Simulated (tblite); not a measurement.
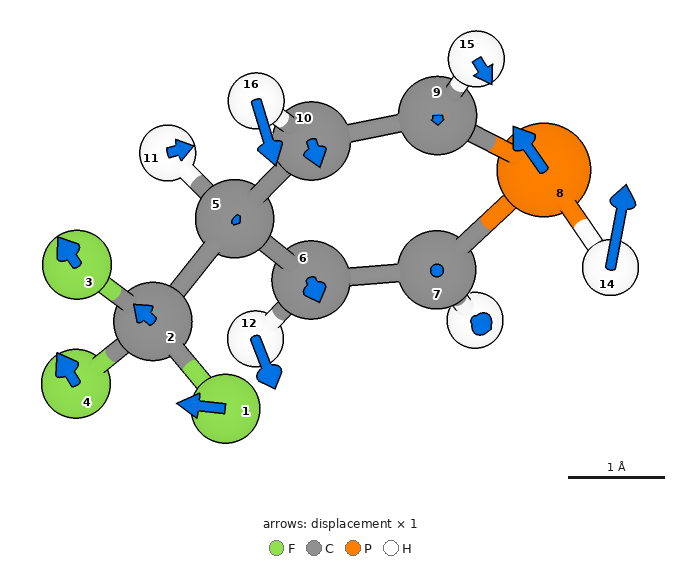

A relaxation of C₆H₆F₃P. The starting structure is drawn; blue arrows show the displacements, at their true length. The two geometries are superimposed by the best rigid fit.

A ball-and-stick model, seen from a free direction.

Level of theory: GFN2-xTB geometry optimisation, gas phase (tblite). 

> Atoms of which element are displaced furthest, and by how much?

Hydrogen: up to 1.08 Å, against 0.65 Å for phosphorus.

> What did the optimiser do to the structure, and how much energy did it gain?

After 68 geometry steps the energy has fallen by 0.266 eV. The largest move after the best rigid fit is that of an H atom, 1.08 Å. Largest moves by element: H 1.08 Å, P 0.65 Å, F 0.53 Å, C 0.34 Å. Among the contacts that change: C–C 1.556 → 1.522 Å, C–C 1.348 → 1.325 Å, C–P 1.837 → 1.814 Å, H–P 1.424 → 1.402 Å. Bond angles that change, for instance: C–P–C 102.0° → 95.5°, C–C–C 128.4° → 122.4°, C–C–H 116.8° → 121.6°. Among other motions, torsion angles change about C–C by about 35°, C–C by about 35°, C–P by about 25°. The run took 0.42 s on 1 thread of Arm Neoverse V2 (shared host).
